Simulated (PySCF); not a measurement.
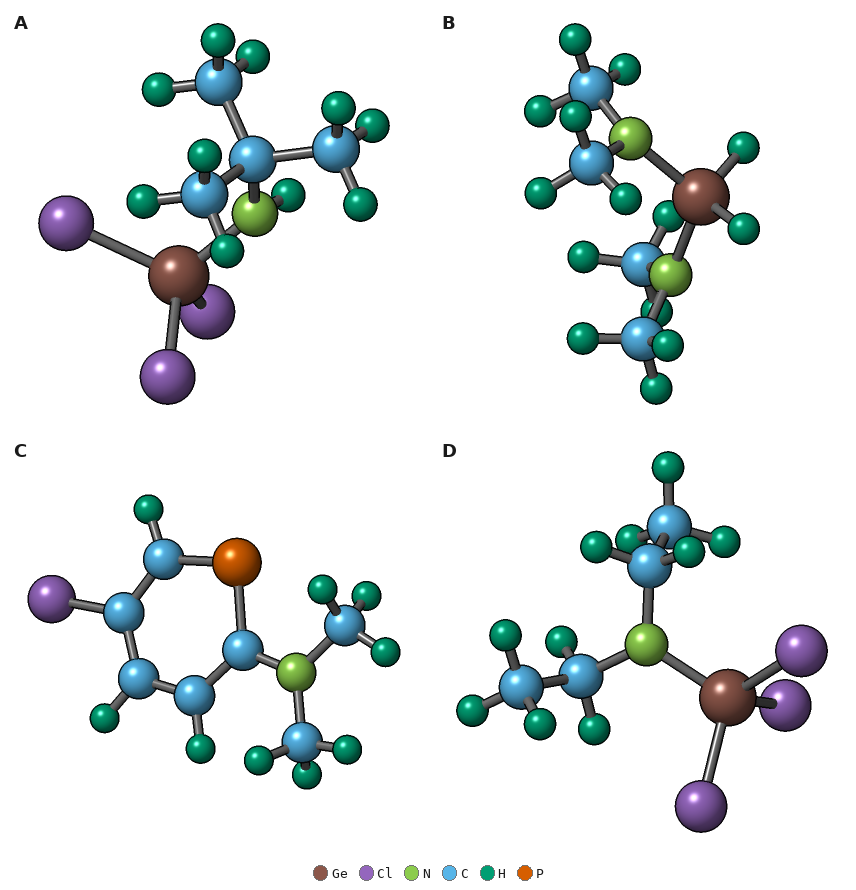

The picture comes from a calculation with PySCF.

```xyz
19
charge 0, multiplicity 1
Ge    0.9451    1.7560    0.6188
Cl    0.3611    2.3607    2.5822
Cl    3.0752    1.5909    0.4954
Cl    0.3807    3.3470   -0.7189
N     0.2116    0.1693    0.2366
C     0.7642   -0.6283   -0.8502
C     1.4107   -1.9145   -0.3643
C    -1.1314   -0.1520    0.6922
C    -2.2429    0.4180   -0.1768
H     1.5118   -0.0322   -1.3984
H    -0.0311   -0.8471   -1.5859
H     2.2398   -1.6866    0.3218
H     0.6899   -2.5510    0.1715
H     1.8091   -2.4954   -1.2100
H    -1.2130   -1.2513    0.7489
H    -1.2449    0.2069    1.7278
H    -2.2205    1.5188   -0.1725
H    -2.1483    0.0875   -1.2228
H    -3.2300    0.0967    0.1891
```

Which picture belongs to the input above?

D. The file holds C4H10Cl3GeN, `CC[N](CC)[Ge]([Cl])([Cl])[Cl]`.

Time and hardware: 4 timed runs behind this (inputs of 19 to 21 atoms) took 60 s to 2.6 min of wall time each, on 1 to 2 threads of AMD EPYC 7B13 or Intel Xeon 6975P-C. The hosts were shared, so the times are rough.
